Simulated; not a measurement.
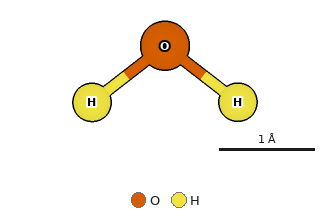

*The structure as given in the input (ball-and-stick view, seen on its broad side).*

H₂O: geometry relaxation

System: H₂O, SMILES O.
Method: RKS PBE0-D4/def2-TZVPPD.

### The input
```yaml
crystal:
  periodic: [false, false, false]
  atoms:
    - { symbol: O, position_ang: [0.00226837, 0.08150634, -0.00065273] }
    - { symbol: H, position_ang: [-0.78205027, -0.49282971, -0.00103106] }
    - { symbol: H, position_ang: [0.75354191, -0.53534663, 0.00924379] }
basis:
  gaussian: { orbitals: def2-TZVPPD.json }
hamiltonian:
  xc: pbe0
  dispersion: d4
relax:
  f_tol: 0.002
  max_steps: 150
```

Run on 2 threads of Oxide Virtual Turin-like (Zen 5), 32 GiB of memory available, shared host.

Launched with:
```bash
dft run input.yaml --threads 2 --pin off --max-ram 5120MiB --backend cpu --events-out ev --progress --plain --runs-dir out
```

### What the program printed
```
The last accepted step is kept in [file] (removed where the run ends without a failure and the disk answers)
Engine: dft, x86_64-unknown-linux-gnu
Functional definition: PBE0
  parameter a = 0.25
  parameter kappa = 0.804
  parameter beta = 0.06672455060314922
  exchange = (1 - a)*pbe_x(kappa = kappa, mu = beta*pi^2/3) + a*exact_x
  correlation = pbe_c(beta = beta)
302 factors; their error is unknown
mean field evaluation 1: about -2074.4934 eV, gradient 5.0e1 eV
mean field evaluation 2: about -2067.0579 eV, gradient 8.1e1 eV
mean field evaluation 4: about -2078.4798 eV, gradient 2.8e-1 eV
mean field evaluation 8: about -2078.4865 eV, gradient 2.2e-3 eV
mean field -2078.48647021 eV, -76.3829689314 hartree, gradient 8.5e-6 eV, S^2 0.000000; 0 other end points of the search recorded, 0 dependent functions left out
the calculation of the forces begins
reference -2078.48649976 eV, -76.3829700173 hartree; 5, 5 occupied and 69, 69 virtual orbitals, 302 factors
relax step   1: F+E_penalty+E_count = -2078.49076743 eV  Δ(F+E_penalty+E_count) = +0.000e0 eV  max|allowed force component| = 8.460e-1 eV/Å  Δτ_max = 0.0000 Å  (23 SCF iters, accepted)
these checks for a lower state are left out or cut short: starts, cluster_reference, orbital_swaps, neighbouring_geometries, increment
302 factors; their error is unknown
mean field evaluation 16: about -2078.4957 eV, gradient 2.2e-1 eV
mean field -2078.49570366 eV, -76.3833082546 hartree, gradient 8.2e-6 eV, S^2 0.000000; 0 other end points of the search recorded, 0 dependent functions left out
the calculation of the forces begins
reference -2078.49573316 eV, -76.3833093388 hartree; 5, 5 occupied and 69, 69 virtual orbitals, 302 factors
relax step   2: F+E_penalty+E_count = -2078.49996947 eV  Δ(F+E_penalty+E_count) = -9.202e-3 eV  max|allowed force component| = 2.532e-1 eV/Å  Δτ_max = 0.0087 Å  (28 SCF iters, accepted)
these checks for a lower state are left out or cut short: starts, cluster_reference, orbital_swaps, neighbouring_geometries, increment
302 factors; their error is unknown
mean field -2078.49637149 eV, -76.3833327969 hartree, gradient 6.6e-6 eV, S^2 0.000000; 0 other end points of the search recorded, 0 dependent functions left out
the calculation of the forces begins
reference -2078.49640099 eV, -76.3833338810 hartree; 5, 5 occupied and 69, 69 virtual orbitals, 302 factors
relax step   3: F+E_penalty+E_count = -2078.50062567 eV  Δ(F+E_penalty+E_count) = -6.562e-4 eV  max|allowed force component| = 3.139e-2 eV/Å  Δτ_max = 0.0024 Å  (28 SCF iters, accepted)
these checks for a lower state are left out or cut short: starts, cluster_reference, orbital_swaps, neighbouring_geometries, increment
302 factors; their error is unknown
mean field evaluation 32: about -2078.4964 eV, gradient 2.2e-1 eV
mean field -2078.49643430 eV, -76.3833351051 hartree, gradient 6.8e-6 eV, S^2 0.000000; 0 other end points of the search recorded, 0 dependent functions left out
the calculation of the forces begins
reference -2078.49646381 eV, -76.3833361896 hartree; 5, 5 occupied and 69, 69 virtual orbitals, 302 factors
relax step   4: F+E_penalty+E_count = -2078.50068653 eV  Δ(F+E_penalty+E_count) = -6.086e-5 eV  max|allowed force component| = 8.662e-4 eV/Å  Δτ_max = 0.0016 Å  (28 SCF iters, accepted)
```

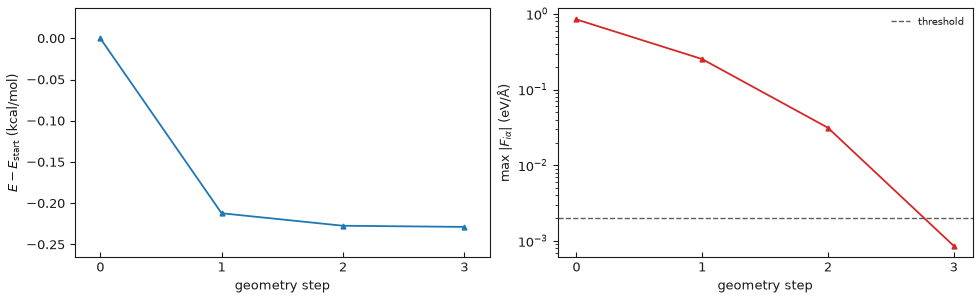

*Progress of the relaxation, step by step (the first geometry is step 0 here and step 1 in the log).*

The largest moves after the best rigid fit, 0.009 Å, are those of H2 and H3. By element the largest moves are H 0.009 Å, O 0.008 Å. Among the contacts that change: O1–H2 0.972 → 0.958 Å. Over 3 geometry steps the energy falls by 0.23 kcal/mol. The largest force component goes from 0.85 to 0.00087 eV/Å. (Atoms are counted from 1 in the order of the input.)

```
302 factors; their error is unknown
mean field -2078.49643430 eV, -76.3833351051 hartree, gradient 6.8e-6 eV, S^2 0.000000; 1 other end points of the search recorded, 0 dependent functions left out
the calculation of the forces begins
reference -2078.49646381 eV, -76.3833361896 hartree; 5, 5 occupied and 69, 69 virtual orbitals, 302 factors
Total energy: -2078.50071604 eV, -76.3834924561 hartree
Atom 0 at     0.002048     0.073580    -0.000589 Å, force    -0.000019    -0.000674     0.000005 eV/Å
Atom 1 at    -0.773399    -0.489103    -0.001006 Å, force    -0.000847     0.000361    -0.000008 eV/Å
Atom 2 at     0.745111    -0.531147     0.009155 Å, force     0.000866     0.000313     0.000003 eV/Å
Dipole moment:    -0.010710    -0.386056     0.003085 e Å
```

### Trajectory as extended XYZ (Å, eV, eV/Å), 4 frames, from step=1 to step=4
```
3
Properties=species:S:1:pos:R:3:forces:R:3 step=1 energy=-2078.49077
O     0.0023    0.0815   -0.0007   -0.0235  -0.8460   0.0068
H    -0.7821   -0.4928   -0.0010    0.5657   0.4077   0.0003
H     0.7535   -0.5353    0.0092   -0.5422   0.4383  -0.0071
3
Properties=species:S:1:pos:R:3:forces:R:3 step=2 energy=-2078.49997
O     0.0022    0.0773   -0.0006   -0.0070  -0.2532   0.0020
H    -0.7735   -0.4910   -0.0010    0.1167   0.1235  -0.0003
H     0.7451   -0.5330    0.0092   -0.1096   0.1297  -0.0018
3
Properties=species:S:1:pos:R:3:forces:R:3 step=3 energy=-2078.50063
O     0.0021    0.0749   -0.0006   -0.0009  -0.0314   0.0003
H    -0.7720   -0.4898   -0.0010   -0.0183   0.0162  -0.0003
H     0.7436   -0.5318    0.0092    0.0192   0.0152   0.0000
3
Properties=species:S:1:pos:R:3:forces:R:3 step=4 energy=-2078.50069
O     0.0020    0.0736   -0.0006    0.0000  -0.0007   0.0000
H    -0.7734   -0.4891   -0.0010   -0.0008   0.0004   0.0000
H     0.7451   -0.5311    0.0092    0.0009   0.0003   0.0000
```

### Results in brief

```json
{"quantity": "outcome", "value": "converged"}
{"quantity": "total energy", "value": "−2078.5007 eV"}
{"quantity": "mean-field energy", "value": "−2078.4965 eV"}
{"quantity": "SCF solution under orbital rotations", "value": "stable"}
{"quantity": "largest force (length of the vector) at the end", "value": "0.001 eV/Å"}
{"quantity": "wall time", "value": "2.8 s (CPU time 4.7 s)"}
{"quantity": "peak memory", "value": "0.097 GiB"}
```
